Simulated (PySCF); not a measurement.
# GeNH2Cl3 (SMILES [NH2][Ge]([Cl])([Cl])[Cl]) at 5 levels

We compute a comparison of 5 runs (HF/3-21G, HF/def2-TZVP, SVWN5/cc-pVDZ, PBE0/def2-SVP, B3LYP/6-31G*) of GeNH2Cl3. The job is set up through a Python script.

The calculation is run with PySCF 2.14.0.

## Step 1: The molecule

GeNH2Cl3 has 7 atoms, charge 0, and is taken as a singlet. SMILES: `[NH2][Ge]([Cl])([Cl])[Cl]`. The shape is that of a PBE0-D4/def2-TZVP optimisation.

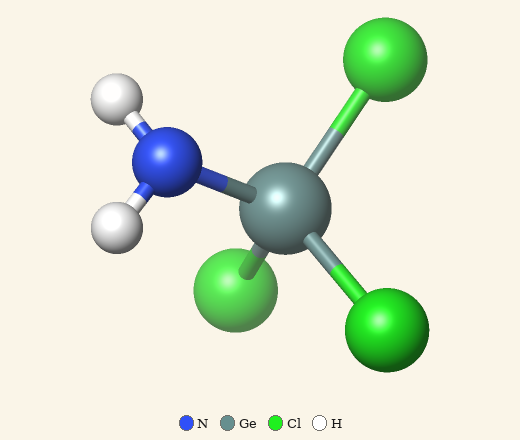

Viewed from a chosen angle; nitrogen blue, germanium teal, chlorine green, hydrogen white.

## Step 2: Energy and gradient at HF/3-21G (run 1)

calc.py

```python
from pyscf import gto, scf

system = gto.Mole()
system.atom = '''
N     -0.901966     1.031601     1.863081
Ge     0.356591    -0.748332    -0.755513
Cl     3.179842    -3.219526     0.663105
Cl    -2.650152    -2.822306    -2.413369
Cl     2.056400     1.444129    -3.698194
H      0.417629     1.989126     2.860289
H     -2.342505     2.196618     1.394240
'''
system.max_memory = 1860
system.basis = '3-21g'
system.spin = 0
system.verbose = 3
system.unit = 'bohr'
system.build()

myscf = scf.RHF(system)
myscf.conv_tol = 1e-10
myscf.kernel()
if not myscf.converged:
    myscf = myscf.newton().run(myscf.mo_coeff, myscf.mo_occ)

e_final = myscf.e_tot
print('Final energy', e_final)
grad = myscf.nuc_grad_method().kernel()
myscf.analyze()
```

Run with:

```bash
$ OMP_NUM_THREADS=1 python calc.py
```

The program printed:

```text
converged SCF energy = -3492.70585014826
[... 13 lines left out ...]
MO #2   energy= -104.134878239432  occ= 2
[... 8 lines left out ...]
MO #11  energy= -10.5287214383774  occ= 2
[... 8 lines left out ...]
MO #20  energy= -7.98768345492207  occ= 2
[... 8 lines left out ...]
MO #29  energy= -1.71581668661143  occ= 2
[... 8 lines left out ...]
MO #38  energy= -0.576521355088172 occ= 2
[... 8 lines left out ...]
MO #47  energy= 0.0717785359256022 occ= 0
[... 8 lines left out ...]
MO #56  energy= 0.486858728549214  occ= 0
[... 8 lines left out ...]
MO #65  energy= 0.89846320072962   occ= 0
[... 8 lines left out ...]
MO #74  energy= 2.54953640954383   occ= 0
[... 8 lines left out ...]
Dipole moment(X, Y, Z, Debye): -0.75531,  3.11753,  1.85945
```

Wall time 6.9 s (1 thread of Intel Xeon at 2.70GHz, shared host); peak memory 0.15 GiB.

## Step 3: Energy and gradient at HF/def2-TZVP (run 2)

calc.py

```python
import pyscf.grad
from pyscf import gto

molecule = gto.M(
    atom='''
N     -0.477300     0.545900     0.985900
Ge     0.188700    -0.396000    -0.399800
Cl     1.682700    -1.703700     0.350900
Cl    -1.402400    -1.493500    -1.277100
Cl     1.088200     0.764200    -1.957000
H      0.221000     1.052600     1.513600
H     -1.239600     1.162400     0.737800
''',
    spin=0,
    charge=0,
    verbose=4,
    max_memory=1860,
    basis='def2-tzvp',
)

mf = molecule.RHF()
mf.conv_tol = 1e-10
mf.kernel()
if not mf.converged:
    mf = mf.newton().run(mf.mo_coeff, mf.mo_occ)

energy = mf.e_tot
print('Final energy', energy)
grad = mf.Gradients().kernel()
dip = mf.dip_moment()
pop, q = mf.mulliken_pop()
```

Run with:

```bash
$ OMP_NUM_THREADS=1 python calc.py
```

The program printed:

```text
PySCF version 2.14.0

[... 65 lines left out ...]
converged SCF energy = -3509.70672800024
Final energy -3509.7067280002375
[... 13 lines left out ...]
Dipole moment(X, Y, Z, Debye): -0.48010,  2.07145,  1.19643
[... 210 lines left out ...]
charge of    6H =      0.26173
```

Wall time 3.3 min (1 thread of Intel Xeon at 2.70GHz, shared host); peak memory 0.13 GiB.

Runs 3 to 4 aren't shown in full; the table further down has their settings and results.

## Step 4: Energy and forces at B3LYP/6-31G(d) (Cartesian functions) (run 5)

job.py

```python
# [NH2][Ge]([Cl])([Cl])[Cl]
from pyscf import gto, dft

mol = gto.M(
    atom='''
N       -0.477300       0.545900       0.985900
Ge       0.188700      -0.396000      -0.399800
Cl       1.682700      -1.703700       0.350900
Cl      -1.402400      -1.493500      -1.277100
Cl       1.088200       0.764200      -1.957000
H        0.221000       1.052600       1.513600
H       -1.239600       1.162400       0.737800
''',
    basis='6-31g*',
    spin=0,
    verbose=4,
    max_memory=1860,
    cart=True,
)

mf = dft.RKS(mol)
mf.xc = 'b3lyp'
mf.conv_tol = 1e-10
mf.grids.level = 5
mf.kernel()
if not mf.converged:
    mf = mf.newton().run(mf.mo_coeff, mf.mo_occ)

e_final = mf.e_tot
print(f'total energy: {e_final:.8f} hartree')
grad = mf.nuc_grad_method().kernel()
dip = mf.dip_moment()
pop, q = mf.mulliken_pop()
```

Run with:

```bash
$ OMP_NUM_THREADS=1 python job.py
```

The program printed:

```text
PySCF version 2.14.0

[... 76 lines left out ...]
converged SCF energy = -3513.45176760064
total energy: -3513.45176760 hartree
[... 14 lines left out ...]
Dipole moment(X, Y, Z, Debye): -0.58030,  2.25005,  1.40948
[... 119 lines left out ...]
charge of    6H =      0.35345
```

Wall time 70 s (1 thread of Intel Xeon at 2.70GHz, shared host); peak memory 1.1 GiB.

## Step 5: Overview of the runs

```tsv
run	level	integration grid	Cartesian functions	energy (Eh)	dipole moment (D)	HOMO energy (eV)	LUMO energy (eV)	wall time
1	HF/3-21G	–	no	-3492.705850	3.71	-12.49	1.95	6.9 s
2	HF/def2-TZVP	–	no	-3509.706728	2.44	-12.19	2.62	3.3 min
3	SVWN5/cc-pVDZ	5	no	-3505.644674	2.67	-6.99	-2.45	38 s
4	PBE0/def2-SVP	5	no	-3512.197500	2.56	-8.38	-1.01	50 s
5	B3LYP/6-31G* (Cartesian functions)	5	yes	-3513.451768	2.72	-8.17	-1.68	70 s
```

## Step 6: Summary of results

```
                       quantity           value
            run 5: total energy  -3513.45177 Eh
           run 5: dipole moment          2.72 D
             run 5: HOMO energy        -8.17 eV
             run 5: LUMO energy        -1.68 eV
           run 5: HOMO–LUMO gap         6.49 eV
run 5: largest force on an atom      0.652 eV/Å
```

**Reading.** The dipole moment (its size) runs from 2.44 D (HF/def2-TZVP) to 3.71 D (HF/3-21G). The HOMO–LUMO gap runs from 4.53 eV (SVWN5/cc-pVDZ) to 14.82 eV (HF/def2-TZVP). The two ends differ in method and basis. Totals of different functionals can't be ranked against each other. All runs together took 6.1 min, the longest 3.3 min.
